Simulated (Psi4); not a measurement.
**C3H3NO (oxazole): DSD-PBEP86/def2-SVP (density fitting for correlation)**

Aim: the vertical ionisation energy of C3H3NO (oxazole) at DSD-PBEP86/def2-SVP (density fitting for correlation), from 2 runs. 

The calculation is run with Psi4 1.11.

3 further runs of the same task are left out: 3 set aside as unsound or not needed.

## Step 1: Starting point

C3H3NO: 8 atoms, total charge 0, spin state singlet. As SMILES, `c1cocn1`. The coordinates come from a PBE0-D4/def2-TZVP relaxation.

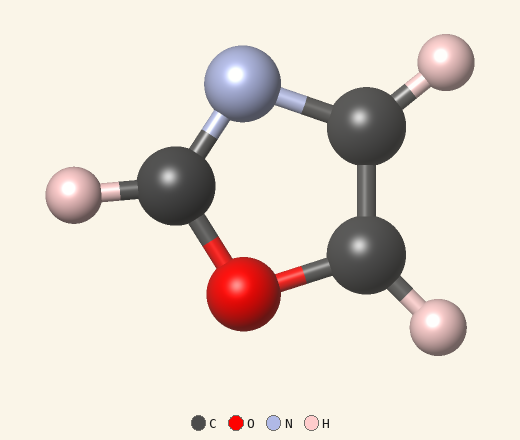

The structure, seen from a chosen angle (carbon dark grey, oxygen red, nitrogen light blue, hydrogen pink).

## Step 2: The energy at DSD-PBEP86/def2-SVP (density fitting for correlation)

c3h3no.in

```
memory 1600 MB

molecule {
  C     -0.061900     0.929600     0.395600
  C      1.003400     0.196300     0.014100
  O      0.543600    -0.991000    -0.459600
  C     -0.792200    -0.904500    -0.335200
  N     -1.214100     0.202900     0.162800
  H     -0.086300     1.920900     0.818200
  H      2.069100     0.345200     0.007300
  H     -1.369200    -1.756600    -0.659100
  symmetry c1
  no_reorient
  no_com
}

set globals {
  basis def2-SVP
  reference rks
  puream true
  e_convergence 1e-09
  d_convergence 1e-08
  scf_type pk
  dft_radial_points 99
  dft_spherical_points 590
  num_frozen_docc 5
}

energy("dsd-pbep86")
print_variables()
```

Started as:

```bash
$ psi4 -i c3h3no.in -o c3h3no.out -n 1
```

c3h3no.out:

```text
[...]
  Running in c1 symmetry.
[...]
  Nuclear repulsion =  164.211462562789649
[...]
  Multiplicity = 1
[...]
  Nalpha       = 18
  Nbeta        = 18
[...]
    Number of basis functions: 85
[...]
   @RKS iter   1:  -244.92153710119734   -1.64179e-01   4.65534e-03 ADIIS/DIIS
[...]
   @RKS iter  13:  -245.00617892811977   -2.24532e-12   3.72098e-09 DIIS
[...]
    Orbital Energies [Eh]
    ---------------------
    Doubly Occupied:
       1A    -20.146380     2A    -15.134064     3A    -10.963514
       4A    -10.931312     5A    -10.897791     6A     -1.374173
       7A     -1.129672     8A     -0.947723     9A     -0.779163
      10A     -0.746814    11A     -0.693400    12A     -0.611147
      13A     -0.580273    14A     -0.547176    15A     -0.528255
      16A     -0.420920    17A     -0.409580    18A     -0.327368
[...]
  @RKS Final Energy:  -245.00617892811977
   => Energetics <=
    Nuclear Repulsion Energy =            164.2114625627896487
    One-Electron Energy =                -657.4024508117521464
    Two-Electron Energy =                 257.5437571598370141
    DFT Exchange-Correlation Energy =      -9.3589478389942400
    Empirical Dispersion Energy =           0.0000000000000000
    VV10 Nonlocal Energy =                  0.0000000000000000
    Total Energy =                       -245.0061789281197662
[...]
 Multipole Moments:
 ------------------------------------------------------------------------------------
     Multipole            Electronic (a.u.)      Nuclear  (a.u.)        Total (a.u.)
 ------------------------------------------------------------------------------------
 L = 1.  Multiply by 2.5417464519 to convert [e a0] to [Debye]
 Dipole X            :          5.5868942           -4.9898218            0.5970724
 Dipole Y            :          8.7526668           -8.8246431           -0.0719763
 Dipole Z            :          3.5655855           -3.6354551           -0.0698697
 Magnitude           :                                                    0.6054402
[...]
```

It took 11 s on 1 thread of Intel Xeon 6975P-C (Granite Rapids), shared host; peak memory 0.81 GiB.

## Step 3: The doublet cation at the same level

run.py

```python
import psi4

psi4.set_memory(1600000000)
psi4.set_num_threads(1)
psi4.set_output_file('run.log', False)

mol = psi4.geometry("""
1 2
C
C 1 1.348382
O 2 1.358488 1 107.85185
C 3 1.344366 2 104.34778 1 0.01471
N 4 1.285433 3 114.6709 2 -0.01483
H 1 1.077897 2 128.97314 3 179.98825
H 2 1.076073 1 135.15173 6 0.00451
H 4 1.078849 5 128.40428 1 -179.99905
symmetry c1
no_reorient
no_com
""")

psi4.set_options({
    'basis': 'def2-SVP',
    'reference': 'uks',
    'puream': True,
    'e_convergence': 1e-09,
    'd_convergence': 1e-08,
    'scf_type': 'pk',
    'dft_radial_points': 99,
    'dft_spherical_points': 590,
    'num_frozen_docc': 5,
    'maxiter': 200,
})

energy_value = psi4.energy("dsd-pbep86")
print(f'total energy {energy_value:.8f} hartree = {energy_value * 27.211386:.5f} eV')
```

Started as:

```bash
$ python run.py
```

run.log:

```text
[...]
  Running in c1 symmetry.
[...]
  Nuclear repulsion =  164.211451234742697
[...]
  Multiplicity = 2
[...]
  Nalpha       = 18
  Nbeta        = 17
[...]
    Number of basis functions: 85
[...]
   @UKS iter   1:  -244.60022978367653    1.57127e-01   4.19044e-03 DIIS/ADIIS
[...]
   @UKS iter  19:  -244.67027048285121   -9.43601e-12   7.20353e-09 DIIS
[...]
   @S^2 Observed:                7.762747034E-01
[...]
    Orbital Energies [Eh]
    ---------------------
    Alpha Occupied:
       1A    -20.410906     2A    -15.396638     3A    -11.255551
       4A    -11.251589     5A    -11.210170     6A     -1.655200
       7A     -1.407204     8A     -1.255829     9A     -1.061117
      10A     -1.026394    11A     -0.963194    12A     -0.893608
      13A     -0.851034    14A     -0.816132    15A     -0.798651
      16A     -0.686498    17A     -0.662056    18A     -0.645003
    Alpha Virtual:
      19A     -0.202289    20A     -0.117437    21A     -0.036506
      22A     -0.021288    23A     -0.009893    24A      0.010635
      25A      0.056250    26A      0.083954    27A      0.163085
[...]
  @UKS Final Energy:  -244.67027048285121
   => Energetics <=
    Nuclear Repulsion Energy =            164.2114512347426967
    One-Electron Energy =                -647.4500164539877005
    Two-Electron Energy =                 247.8317757796899343
    DFT Exchange-Correlation Energy =      -9.2634810432961263
    Empirical Dispersion Energy =           0.0000000000000000
    VV10 Nonlocal Energy =                  0.0000000000000000
    Total Energy =                       -244.6702704828512083
[...]
 Multipole Moments:
 ------------------------------------------------------------------------------------
     Multipole            Electronic (a.u.)      Nuclear  (a.u.)        Total (a.u.)
 ------------------------------------------------------------------------------------
 L = 1.  Multiply by 2.5417464519 to convert [e a0] to [Debye]
 Dipole X            :          0.0001238           -0.0001703           -0.0000464
 Dipole Y            :         -0.3302613            1.2375500            0.9072887
 Dipole Z            :          0.3972475            0.0845883            0.4818358
 Magnitude           :                                                    1.0272968
[...]
```

On the terminal:

```text
total energy -245.02970581 hartree = -6667.59791 eV
```

Wall time 22 s (1 thread of Intel Xeon 6975P-C (Granite Rapids), shared host); peak memory 0.8 GiB.

## Step 4: Outcome

Level: DSD-PBEP86/def2-SVP (density fitting for correlation), 5 core orbitals frozen.

| quantity | value |
| --- | --- |
| singlet C3H3NO: total energy | -245.39114 Eh |
| singlet C3H3NO: HOMO energy (SCF part's orbitals) | -8.91 eV |
| singlet C3H3NO: LUMO energy (SCF part's orbitals) | 2.41 eV |
| singlet C3H3NO: HOMO–LUMO gap (SCF part's orbitals) | 11.32 eV |
| doublet cation: total energy | -245.02971 Eh |
| doublet cation: HOMO energy (SCF part's orbitals) (highest over α and β) | -17.55 eV |
| doublet cation: LUMO energy (SCF part's orbitals) (lowest over α and β) | -9.38 eV |
| doublet cation: ⟨S²⟩ | 0.776 |
| vertical ionisation energy (to the doublet cation) | 9.835 eV |

In words: Removing an electron at fixed nuclei costs 9.84 eV (949 kJ/mol). The negative HOMO energy of the first species, 8.91 eV, lies 0.93 eV below that difference.
